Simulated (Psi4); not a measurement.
# C2HF3 (trifluoroethylene) at TPSSh/def2-SVPD

Aim: the vertical ionisation energy of C2HF3 (trifluoroethylene) at TPSSh/def2-SVPD, from 2 runs. 

Program for the calculation: Psi4 1.11.

1 further run of the same task is left out (set aside as unsound or not needed).

## (1) Starting point

C2HF3 has 6 atoms, charge 0, and is taken as a singlet. As SMILES, `FC=C(F)F`. The shape is that of a PBE0-D4/def2-TZVP optimisation.

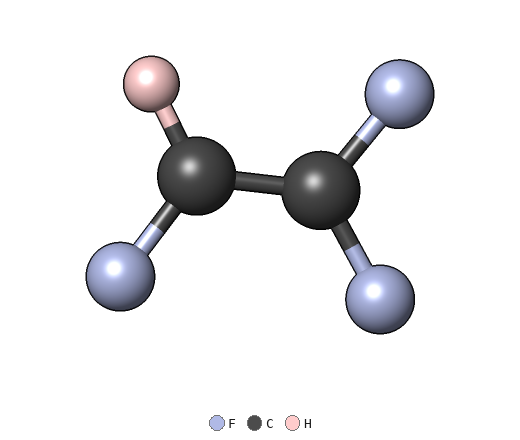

Viewed from a chosen angle; fluorine light blue, carbon dark grey, hydrogen pink.

## (2) Energy and gradient at TPSSh/def2-SVPD

File job.in:

```
memory 1600 mb

molecule m {
  0 1
  F     -0.886000    -0.775600     1.311900
  C     -0.353300     0.181600     0.553600
  C      0.342700    -0.121300    -0.526600
  F      0.577800    -1.334100    -0.955300
  F      0.885500     0.787000    -1.303100
  H     -0.524600     1.198400     0.873400
  symmetry c1
  no_reorient
  no_com
}

set basis def2-SVPD
set puream true
set e_convergence 1e-09
set d_convergence 1e-08
set scf_type pk
set dft_radial_points 99
set dft_spherical_points 590

e_tot, wfn = gradient("tpssh", return_wfn=True)
oeprop(wfn, "WIBERG_LOWDIN_INDICES", "DIPOLE", "QUADRUPOLE", title="TPSSH")
print_variables()
```

On the command line:

```bash
$ psi4 job.in job.out -n 1
```

job.out:

```text
[...]
  Running in c1 symmetry.
[...]
  Nuclear repulsion =  173.973934715587177
[...]
  Multiplicity = 1
[...]
  Nalpha       = 20
  Nbeta        = 20
[...]
    Number of basis functions: 117
[...]
   @RKS iter   1:  -375.91918615956342   -5.22128e-02   4.10359e-03 DIIS/ADIIS
[...]
   @RKS iter  12:  -376.02033753604940   -3.41061e-12   1.40161e-09 DIIS
[...]
    Orbital Energies [Eh]
    ---------------------
    Doubly Occupied:
       1A    -24.674819     2A    -24.674533     3A    -24.649445
       4A    -10.307465     5A    -10.227040     6A     -1.273091
       7A     -1.214545     8A     -1.206300     9A     -0.773567
      10A     -0.637261    11A     -0.586817    12A     -0.567936
      13A     -0.528279    14A     -0.512041    15A     -0.457255
      16A     -0.453157    17A     -0.445749    18A     -0.425747
      19A     -0.386497    20A     -0.254911
[...]
  @RKS Final Energy:  -376.02033753604940
   => Energetics <=
    Nuclear Repulsion Energy =            173.9739347155871769
    One-Electron Energy =                -865.1772854162724116
    Two-Electron Energy =                 353.6323242361701205
    DFT Exchange-Correlation Energy =     -38.4493110715343605
    Empirical Dispersion Energy =           0.0000000000000000
    VV10 Nonlocal Energy =                  0.0000000000000000
    Total Energy =                       -376.0203375360493965
[...]
  -Total Gradient:
     Atom            X                  Y                   Z
    ------   -----------------  -----------------  -----------------
       1        0.004024113850     0.006618500506    -0.005765534029
       2        0.003787971670    -0.005190675523    -0.006065564023
       3       -0.002107509694     0.001141762421     0.003273131576
       4       -0.001974693974     0.010557880918     0.003621525907
       5       -0.004829315857    -0.008084376765     0.006913348136
       6        0.001096381335    -0.005049615407    -0.001972650013
[...]
 Multipole Moments:
 ------------------------------------------------------------------------------------
     Multipole            Electronic (a.u.)      Nuclear  (a.u.)        Total (a.u.)
 ------------------------------------------------------------------------------------
 L = 1.  Multiply by 2.5417464519 to convert [e a0] to [Debye]
 Dipole X            :         -8.7525940            8.7069131           -0.0456809
 Dipole Y            :         20.0246721          -19.5475160            0.4771560
 Dipole Z            :         14.2381091          -14.1410096            0.0970995
 Magnitude           :                                                    0.4890736
 L = 2.  Multiply by 1.3450342976 to convert [e a0^2] to [Debye ang]
 Quadrupole XX       :        -87.2226219           67.3339345          -19.8886874
 Quadrupole XY       :        -16.0097245           15.1984187           -0.8113058
[...]
```

Wall time 90 s (1 thread of Intel Xeon Platinum 8259CL at 2.50GHz (Skylake/Cascade Lake), shared host); peak memory 0.69 GiB.

## (3) The doublet cation

File input.json:

```json
{
  "schema_name": "qcschema_input",
  "schema_version": 1,
  "molecule": {
    "schema_name": "qcschema_molecule",
    "schema_version": 2,
    "symbols": ["F", "C", "C", "F", "F", "H"],
    "geometry": [-1.67429735, -1.46567158, 2.4791317, -0.66764024, 0.34317426, 1.04615238, 0.64760914, -0.22922378, -0.99512978, 1.09188375, -2.52108362, -1.80525537, 1.67335248, 1.48721446, -2.46250211, -0.99135032, 2.26464779, 1.6504868],
    "molecular_charge": 1,
    "molecular_multiplicity": 2,
    "fix_symmetry": "c1",
    "fix_com": true,
    "fix_orientation": true
  },
  "driver": "gradient",
  "model": {
    "method": "tpssh",
    "basis": "def2-SVPD"
  },
  "keywords": {
    "reference": "uks",
    "puream": true,
    "e_convergence": 1e-09,
    "d_convergence": 1e-08,
    "scf_type": "pk",
    "dft_radial_points": 99,
    "dft_spherical_points": 590,
    "maxiter": 200,
    "scf_properties": ["QUADRUPOLE", "MULLIKEN_CHARGES", "LOWDIN_CHARGES"]
  }
}
```

On the command line:

```bash
$ psi4 --qcschema input.json -n 1 --memory 1600MB
```

stdout, shortened:

```text
[...]
  Running in c1 symmetry.
[...]
  Nuclear repulsion =  173.973934946271527
[...]
  Multiplicity = 2
[...]
  Nalpha       = 20
  Nbeta        = 19
[...]
    Number of basis functions: 117
[...]
   @UKS iter   1:  -375.61137380530533    2.55600e-01   2.55767e-03 ADIIS/DIIS
[...]
   @UKS iter  13:  -375.64451468946515   -9.60654e-12   7.61987e-09 DIIS
[...]
   @S^2 Observed:                7.521398316E-01
[...]
  @UKS Final Energy:  -375.64451468946515
   => Energetics <=
    Nuclear Repulsion Energy =            173.9739349462715268
    One-Electron Energy =                -853.4378508997631343
    Two-Electron Energy =                 341.9057098033889019
    DFT Exchange-Correlation Energy =     -38.0863085393625269
    Empirical Dispersion Energy =           0.0000000000000000
    VV10 Nonlocal Energy =                  0.0000000000000000
    Total Energy =                       -375.6445146894651543
[...]
 Multipole Moments:
[...]
  Mulliken Charges: (a.u.)
   Center  Symbol    Alpha    Beta     Spin     Total
       1     F     4.73599  4.61338  0.12262 -0.34937
       2     C     2.98523  2.51804  0.46719  0.49673
       3     C     2.45889  2.15111  0.30778  1.39000
       4     F     4.70618  4.63696  0.06922 -0.34315
       5     F     4.69773  4.61490  0.08283 -0.31264
       6     H     0.41597  0.46560 -0.04964  0.11843
   Total alpha = 20.00000, Total beta = 19.00000, Total charge =  1.00000
  Lowdin Charges: (a.u.)
   Center  Symbol    Alpha    Beta     Spin     Total
[...]
  -Total Gradient:
     Atom            X                  Y                   Z
    ------   -----------------  -----------------  -----------------
       1       -0.021906455362    -0.031429315630     0.031634877608
       2        0.070842890155     0.011320933996    -0.107497819856
       3       -0.084156646597     0.043592094022     0.130988729118
       4        0.011821215575    -0.033617406665    -0.019979638428
       5        0.021167506466     0.020959381299    -0.031108485569
       6        0.002228264445    -0.010831459251    -0.004033095907
[...]
```

The result, in JSON:

```text
{
 "driver": "gradient",
 "model": {
  "method": "tpssh",
  "basis": "def2-SVPD"
 },
 "success": true,
 "return_result": [-0.021906455362212335, -0.03142931563018425, 0.03163487760782391, 0.0708428901549806, 0.011320933995854286, -0.10749781985639412, -0.08415664659736029, 0.043592094021968154, 0.13098872911836432, 0.011821215574500402, -0.03361740666541019, -0.019979638428321622, 0.021167506466321567, 0.020959381298665425, -0.03110848556912532, 0.002228264444701221, -0.010831459251316733, -0.004033095907064188],
 "properties": {
  "calcinfo_nbasis": 117,
  "calcinfo_nmo": 117,
  "calcinfo_nalpha": 20,
  "calcinfo_nbeta": 19,
  "calcinfo_natom": 6,
  "nuclear_repulsion_energy": 173.97393494627153,
  "return_energy": -375.64451468946515,
  "return_gradient": [-0.021906455362212335, -0.03142931563018425, 0.03163487760782391, 0.0708428901549806, 0.011320933995854286, -0.10749781985639412, -0.08415664659736029, 0.043592094021968154, 0.13098872911836432, 0.011821215574500402, -0.03361740666541019, -0.019979638428321622, 0.021167506466321567, 0.020959381298665425, -0.03110848556912532, 0.002228264444701221, -0.010831459251316733, -0.004033095907064188],
  "scf_one_electron_energy": -853.4378508997631,
  "scf_two_electron_energy": 341.9057098033889,
  "scf_xc_energy": -38.08630853936253,
  "scf_dipole_moment": [-0.039678651448996405, 0.3422852668840868, 0.08713620875229999],
  "scf_total_energy": -375.64451468946515,
  "scf_total_gradient": [-0.021906455362212335, -0.03142931563018425, 0.03163487760782391, 0.0708428901549806, 0.011320933995854286, -0.10749781985639412, -0.08415664659736029, 0.043592094021968154, 0.13098872911836432, 0.011821215574500402, -0.03361740666541019, -0.019979638428321622, 0.021167506466321567, 0.020959381298665425, -0.03110848556912532, 0.002228264444701221, -0.010831459251316733, -0.004033095907064188],
  "scf_iterations": 13
 }
}
```

It took 2.4 min on 1 thread of Intel Xeon Platinum 8259CL at 2.50GHz (Skylake/Cascade Lake), shared host; peak memory 0.69 GiB.

## (4) Summary of results

Level: TPSSh/def2-SVPD.

| quantity | value |
| --- | --- |
| singlet C2HF3: total energy | -376.02034 Eh |
| singlet C2HF3: dipole moment | 1.24 D |
| singlet C2HF3: HOMO energy | -6.94 eV |
| singlet C2HF3: LUMO energy | -0.09 eV |
| singlet C2HF3: HOMO–LUMO gap | 6.84 eV |
| singlet C2HF3: largest force on an atom | 0.601 eV/Å |
| doublet cation: total energy | -375.64451 Eh |
| doublet cation: HOMO energy (highest over α and β) | -15.91 eV |
| doublet cation: LUMO energy (lowest over α and β) | -13.50 eV |
| doublet cation: ⟨S²⟩ | 0.752 |
| doublet cation: largest force on an atom | 8.314 eV/Å |
| vertical ionisation energy (to the doublet cation) | 10.227 eV |

What this shows: Removing an electron at fixed nuclei costs 10.23 eV (987 kJ/mol). The largest force (singlet C2HF3) is 0.60 eV/Å: the shape isn't a stationary point for this species at this level. The negative HOMO energy of the first species, 6.94 eV, lies 3.29 eV below that difference. Mulliken charges (doublet cation) run from -0.35 on F1 to +1.39 on C3; in a basis this large or diffuse they mean little.
